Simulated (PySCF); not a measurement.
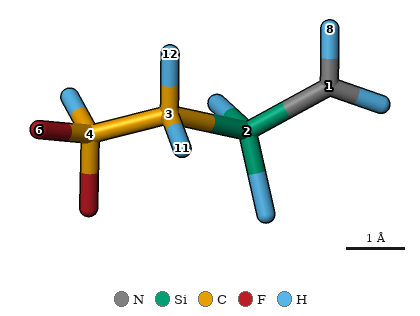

Fig. 1: The input geometry (stick view, seen at a tilt; atoms are numbered from 1 in the order of the input). Bond lengths as drawn: C–C 1.50 Å, C–F 1.35 to 1.36 Å, C–H 1.10 to 1.11 Å, C–Si 1.89 Å, H–N 1.01 Å, H–Si 1.49 to 1.50 Å and N–Si 1.73 Å.

## Core-level calculation, with input and output: C$_{2}$H$_{7}$F$_{2}$NSi

System: C$_{2}$H$_{7}$F$_{2}$NSi, SMILES N[SiH2]CC(F)F.
Method: delta-SCF UKS B3LYP, pcX-2 on the ionised atom, pcseg-1 elsewhere, spin-free X2C (PySCF 2.14.0).

Figures and captions count atoms from 1; the log counts them from 0 in places.

Input
```
{"job": {"kind": "xps", "xc": "B3LYP"}, "charge": 0, "multiplicity": 1}
N      2.359549    -0.120155    -0.118132
Si     0.765021    -0.665177    -0.517881
C     -0.467199     0.488899     0.334246
C     -1.883443     0.348446    -0.142323
F     -2.283148    -0.947263    -0.045700
F     -2.727783     1.085183     0.618769
H      3.130667    -0.775070    -0.181878
H      2.661334     0.804944    -0.404782
H      0.649361    -2.063706    -0.016149
H      0.420690    -0.665078    -1.982098
H     -0.443579     0.297091     1.419541
H     -0.146649     1.533384     0.186418
H     -2.021499     0.660337    -1.193555
```

The first line tells a small driver script what to run in PySCF; the rest is the geometry in Å.

Run as:
```bash
OMP_NUM_THREADS=1 python <driver script> task.json out
```

What the program printed
```
ground state, core basis on atom 0 (N), 154 functions
  cycle   1  E = -625.02756860  |g| = 7.81e-01
  cycle   2  E = -624.89180538  |g| = 1.17e+00
  cycle   3  E = -625.14134268  |g| = 8.06e-02
  cycle   4  E = -625.14255179  |g| = 3.93e-02
  cycle   5  E = -625.14292303  |g| = 4.78e-03
  cycle   6  E = -625.14292704  |g| = 1.72e-03
  cycle   7  E = -625.14292699  |g| = 5.13e-04
  cycle   8  E = -625.14292869  |g| = 9.17e-05
  E(ground) = -625.14248061 Eh
hole in N 1s of atom 0
  cycle   1  E = -609.57659701  |g| = 1.87e+00
  cycle   2  E = -609.18818476  |g| = 1.93e+00
[... 66 cycles left out ...]
  cycle   1  E = -598.83030846  |g| = 2.60e+00
  cycle   2  E = -596.77352845  |g| = 2.64e+00
  cycle   3  E = -598.86784644  |g| = 1.32e+00
  cycle   4  E = -599.68871537  |g| = 3.16e-01
  cycle   5  E = -599.71291264  |g| = 1.60e-01
  cycle   6  E = -599.72322152  |g| = 4.92e-02
  cycle   7  E = -599.72420806  |g| = 6.56e-03
  cycle   8  E = -599.72422190  |g| = 4.34e-03
  cycle   9  E = -599.72422923  |g| = 5.44e-04
  cycle  10  E = -599.72422804  |g| = 2.35e-04
  E(ion) = -599.72412985 Eh   <S^2> = 0.7548   hole on atom = 1.000   binding energy = 692.666 eV
```

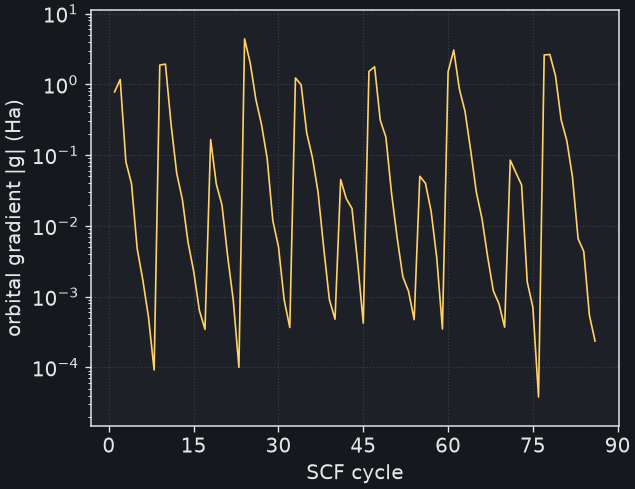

Fig. 2: Convergence of the self-consistent field: orbital gradient |g| against the SCF cycle. All cycles printed in the log are drawn one after another.

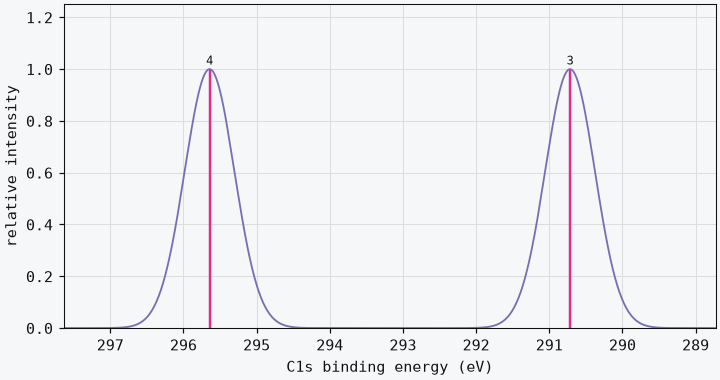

Fig. 3: C1s binding energies by ΔSCF of the atoms computed, labelled by atom number, with a Gaussian envelope of 0.8 eV full width. They run from 290.72 eV (atom 3) to 295.64 eV (atom 4).

Results in brief

- outcome: converged
- hardware: 1 CPU thread, shared host
- wall time: 46 s
- peak memory: 0.64 GiB

Hardware: one thread of Arm Neoverse V2. The machine was shared with other jobs.
